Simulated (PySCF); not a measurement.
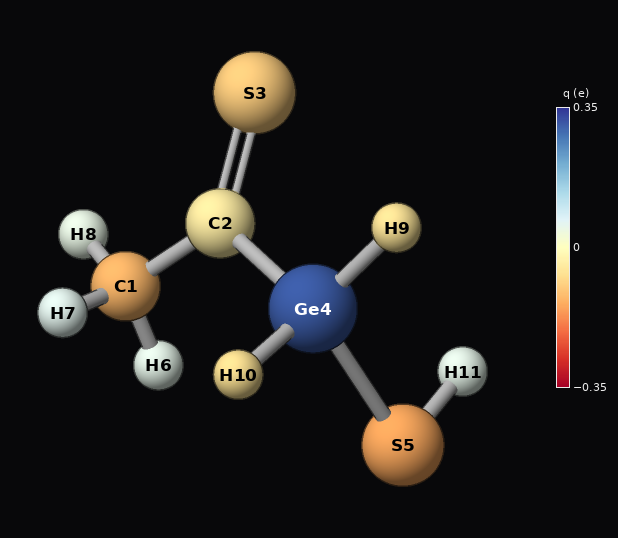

Atoms are coloured by their Hirshfeld charges. The computed structure is the end point of a PBE0-D3(BJ)/def2-SVP optimisation. No frequency run is at hand to confirm it as a minimum. Level of theory: PBE0/def2-TZVP, gas phase (PySCF 2.14.0).

**Which atom carries the highest charge (most positive or least negative)?**

Ge4 (0.30 e).

**And the lowest?**

S5 (−0.14 e).

Give the Hirshfeld charges atom by atom.

| atom | value (e) |
| --- | --- |
| C1 | −0.13 |
| C2 | −0.04 |
| S3 | −0.09 |
| Ge4 | 0.30 |
| S5 | −0.14 |
| H6 | 0.05 |
| H7 | 0.06 |
| H8 | 0.05 |
| H9 | −0.06 |
| H10 | −0.06 |
| H11 | 0.05 |

The PBE0/def2-TZVP NMR shielding run behind this (11 atoms in its input) took 29 s of wall time on one thread (processor not recorded).
